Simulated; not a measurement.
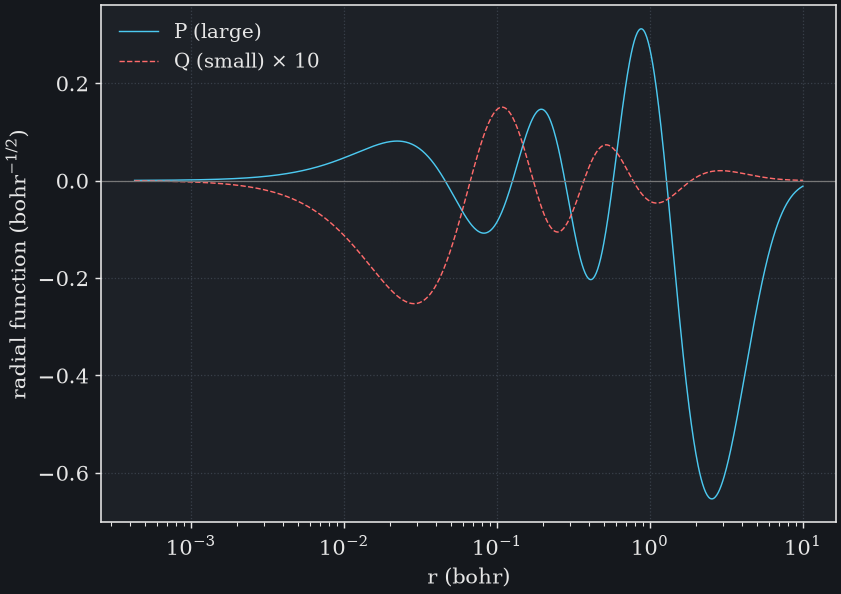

System: Ts with charge +0.25, configuration [Rn] 5f14 6d9.75 7s2 7p5 (6d3/2: 4, 6d5/2: 5.75, 7p1/2: 2, 7p3/2: 3). Computed with the in-house radial solver: Dirac Kohn-Sham, LDA (Slater exchange, Perdew-Wang correlation), spin-unpolarised, spherical densities, finite nucleus.

```
Z 117
configuration [Rn] 5f14 6d4 6d5.75 7s2 7p5
relativity Dirac
functional lda,pw
spin unpolarised
j_filling energy
nucleus finite rms 6.1289 fm
c 137.035999084
```

Launched within a batch that task.json describes:
```bash
python run_ks.py task.json out
```

The plot shows the large and small radial components of the 7p3/2 spinor.

Question: Read the plot.

Answer: The spinor has κ = −2: the large component has l = 1 and 5 radial nodes (r = 0.0459, 0.127, 0.279, 0.576 and 1.29 bohr), the small one has l = 2. The small component carries 0.0071 % of the norm; ⟨r⟩ = 3.06 bohr and the eigenvalue is −6.60 eV.

Timing: the run behind this took 0.19 s of wall time on one thread of AMD EPYC 7R43. The host was shared with other jobs, which can slow a run.
